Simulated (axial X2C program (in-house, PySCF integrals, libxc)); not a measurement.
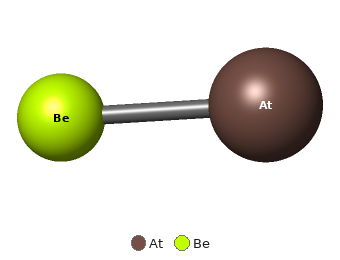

The molecule at the reference distance of 2.205 Å.

**Run report: AtBe⁺, relativistic diatomic calculation**

System: AtBe⁺, single determinant with Ω = 0.
Method: PBE50, two-component X2C with atomic mean-field Coulomb and Gaunt terms, At dyall-cv3z, Be dyall-cv3z (cores contracted) (axial X2C program (in-house, PySCF integrals, libxc)).

## Summary

- outcome: converged
- bond length rₑ: 2.185 Å
- ωₑ: 620.0 cm⁻¹
- energy at the minimum: −22898.76140 hartree
- depth below the fragments: 2.61 eV
- hardware: 1 thread of Arm Neoverse V1, 24 GiB of memory available, shared host
- wall time: 9.4 s
- peak memory: 0.57 GiB

## Input
```
{"zs": [85, 4], "q": 1, "bas": ["dyall-cv3z", "dyall-cv3z"], "levels": ["PBE0", "HF", "PBE50"], "cc": true, "r0": 2.49, "thr": -1.0, "nmax": 90, "npts": 10, "nst": 2, "ntry": 6}
```

The line is the task of a batch: nuclear charges, charge, bases, the levels to run, a first guess of the distance and further settings. This report covers PBE50 with spin-orbit coupling. The log is that of the reference distance 2.205 Å.

The run was one of a batch that the task file lists, launched with:
```bash
python <driver script> task.json out
```

## Log
```
two-component X2C + atomic mean field  PBE50
basis functions 202  fitting functions 1068  grid points 5078
iter        total energy     max residual
   1     -22898.757255881     3.84e-01
   2     -22898.761050978     4.84e-03
   3     -22898.761086298     4.40e-02
   4     -22898.761312781     9.32e-04
   5     -22898.761313568     1.08e-03
   6     -22898.761315471     2.40e-05
   7     -22898.761315497     2.86e-05
   8     -22898.761315502     9.00e-06
converged
one-electron -31370.22269383  Coulomb 8836.24289572  exact exchange -208.69048276  xc functional -214.71649457  nuclear repulsion 81.59648604  atomic mean-field constant -22.97102610
```

## The points of the curve

| R (Å) | E (hartree) | dipole (D; origin at the first atom, positive when the second is positive) | highest filled (eV) | lowest empty (eV) |
| --- | --- | --- | --- | --- |
| 1.918 | −22898.737295 | 7.13 | −14.17 | −8.54 |
| 2.007 | −22898.751974 | 7.56 | −13.93 | −8.67 |
| 2.073 | −22898.758009 | 7.86 | −13.76 | −8.77 |
| 2.139 | −22898.760877 | 8.14 | −13.61 | −8.87 |
| 2.205 | −22898.761316 | 8.40 | −13.47 | −8.96 |
| 2.282 | −22898.759581 | 8.67 | −13.34 | −9.06 |
| 2.359 | −22898.756172 | 8.90 | −13.22 | −9.15 |
| 2.459 | −22898.750262 | 9.13 | −13.11 | −9.24 |
| 2.580 | −22898.741931 | 9.33 | −13.02 | −9.32 |
| 2.756 | −22898.729451 | 9.47 | −12.97 | −9.38 |

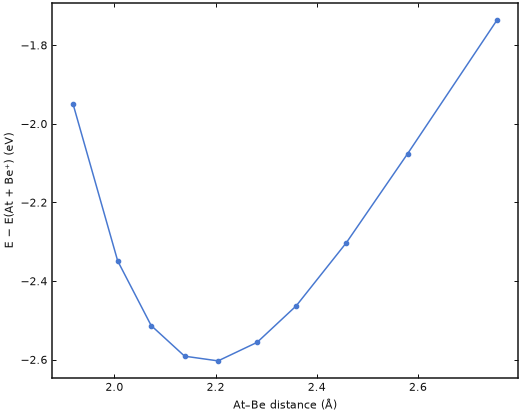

Energy at 10 bond lengths, for one set of occupations held fixed; the line joins the points. A polynomial of degree 6 through 9 points gives rₑ = 2.185 Å, ωₑ = 620.0 cm⁻¹, ωₑxₑ = 4.9 cm⁻¹ and Bₑ = 0.4084 cm⁻¹. The minimum lies 2.61 eV below At + Be⁺, each computed as one determinant at the same level.

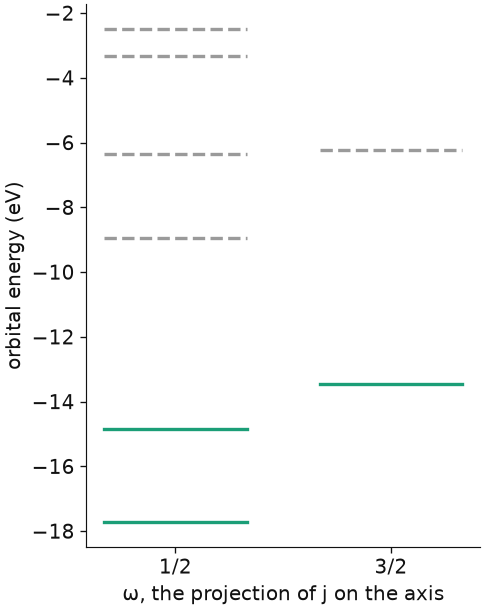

Orbital energies near the frontier at 2.21 Å, filled (solid) and empty (dashed); the Kramers partners at −ω are degenerate and not drawn. The highest filled spinor (3/2; 79 % At p, 17 % Be p) lies at −13.47 eV, the lowest empty one (1/2; 44 % Be s, 41 % Be p) at −8.96 eV.
